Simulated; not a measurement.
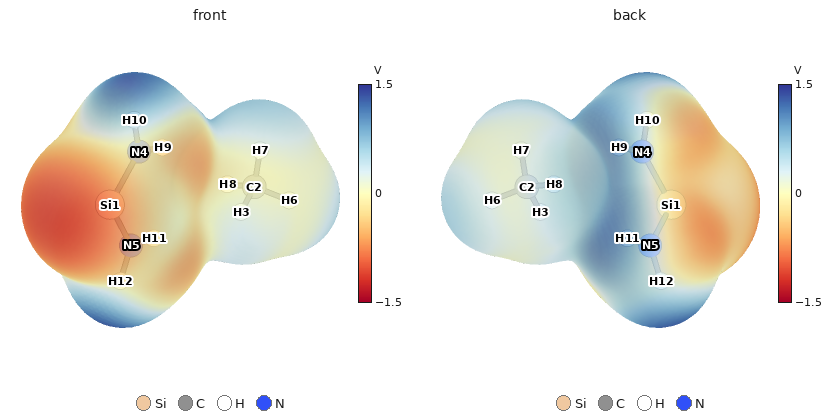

The picture shows: H₄N₂Si···CH₄. The electrostatic potential painted on the density surface at 0.001 e/bohr³, seen from the front and from behind; the colour scale runs from red (negative) to blue (positive).

The product side of a reaction path; geometry: PBE0-D4/def2-TZVP.

Computed with an electronic-structure code, RKS PBE0-D4/def2-TZVPP.

```tsv
atom	x (Å)	y (Å)	z (Å)
Si	-2.3829	-0.5922	-0.6000
C	1.9553	0.0728	0.6136
H	1.4133	-0.7189	0.0970
N	-1.7501	0.1449	0.8143
N	-1.1034	-0.2828	-1.7019
H	3.0271	-0.0986	0.5210
H	1.6794	0.0698	1.6680
H	1.7120	1.0419	0.1754
H	-0.8591	0.6062	0.9229
H	-2.2785	0.1366	1.6708
H	-0.2437	0.2148	-1.5246
H	-1.1694	-0.5945	-2.6566
```

Where is the surface potential most negative and most positive?

Answer. The most negative region (about −1.2 V) lies over Si1, the most positive (about +1.3 V) over H10 and H12.

The PBE0-D4/def2-TZVPP run behind this (12 atoms in its input) took 2 s on 4 threads of Arm Neoverse V2. Launch command: `dft run in.yaml --threads 4 --pin off --events-out ev --progress --plain --max-ram 9574MiB`. The host was shared with other jobs. The program was a development build.
